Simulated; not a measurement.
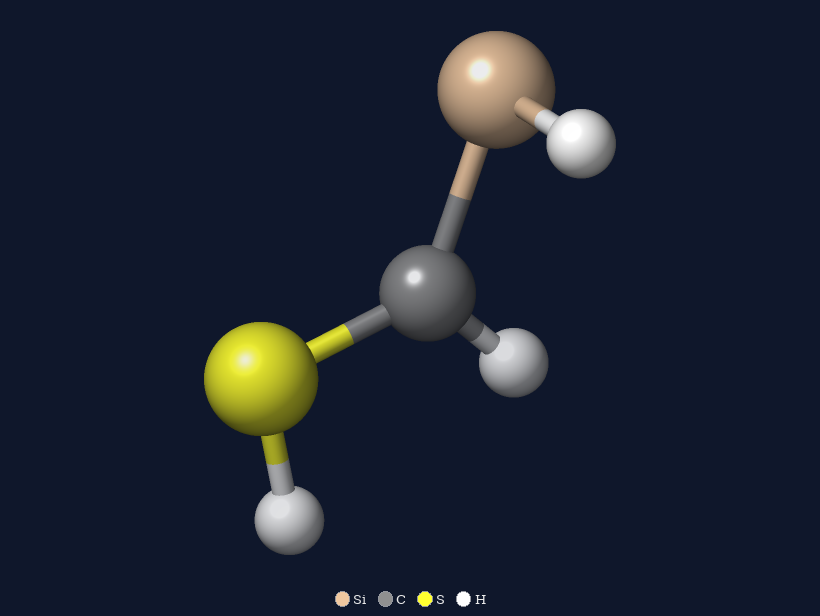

Ball-and-stick drawing of a structure.

Charge +1, singlet. The computed structure is the end point of a PBE0-D4/def2-TZVP optimisation. No frequency run is at hand to confirm it as a minimum.

Description:

It has 6 atoms: 1 carbon, 3 hydrogen, 1 sulfur and 1 silicon (CH₃SSi⁺). This geometry has C1 symmetry. Coordination: 1 Si bent; 1 C trigonal planar; 1 S bent.

Run time: the PBE0-D4/def2-TZVP run behind this (6 atoms in its input) took 18 s on 2 threads of Intel Xeon Platinum 8559C. The host was shared, and the program was a development build.
